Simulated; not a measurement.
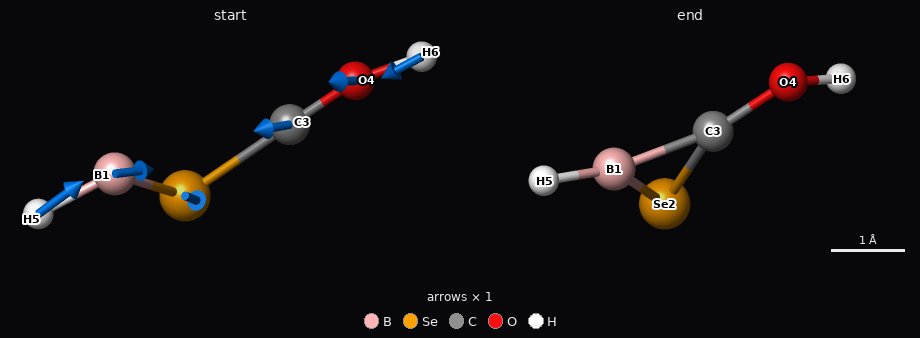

The structure of CH2BOSe (charge +1) before (left) and after (right) a relaxation, at one scale. The blue arrows give the displacements, at their true length.

The picture is a ball-and-stick view, seen from a free direction.



These are results of an electronic-structure code, RKS PBE-D4/def2-SVP, not measurements.

The input:
```yaml
crystal:
  periodic: [false, false, false]
  atoms:
    - {symbol: B, position_ang: [-0.469429, 1.052569, -0.225676]}
    - {symbol: Se, position_ang: [0.551913, -0.370151, -1.177061]}
    - {symbol: C, position_ang: [0.645699, -1.430938, 0.281000]}
    - {symbol: O, position_ang: [0.716534, -2.105589, 1.172234]}
    - {symbol: H, position_ang: [-0.699765, 1.948898, -0.964109]}
    - {symbol: H, position_ang: [0.874940, -2.926868, 1.663464]}
basis:
  gaussian: {orbitals: def2-SVP}
total_charge: 1
hamiltonian: {xc: pbe, dispersion: d4}
relax: {f_tol: 0.03, max_steps: 250}
```

Command:
```bash
dft run in.yaml --threads 2 --pin off --events-out ev --progress --plain --max-ram 4352MiB
```

Question: Describe what moved and what it gained.

Answer: H5 moves most after the best rigid fit: 0.82 Å. By element the largest moves are H 0.82 Å, B 0.70 Å, C 0.65 Å, Se 0.59 Å, O 0.59 Å. Among the contacts that change: B1–C3 2.769 → 1.498 Å, C3–O4 1.120 → 1.277 Å, Se2–C3 1.806 → 1.861 Å, B1–Se2 1.993 → 1.973 Å. New bonds form: B1–C3 (2.77 → 1.50 Å). Among the angles between lasting bonds that change: B1–Se2–C3 93.5° → 45.9°, C3–O4–H6 157.4° → 115.3°, Se2–C3–O4 178.7° → 140.9°. Over 10 geometry steps the energy falls by 146.4 kcal/mol. Largest force component: 9.3 eV/Å at the start, 0.0045 eV/Å at the end.

Timing: the run behind this (6 atoms in its input) took 8 s of wall time on 2 threads of AMD EPYC 9R45. The host was shared, and the program was a development build.
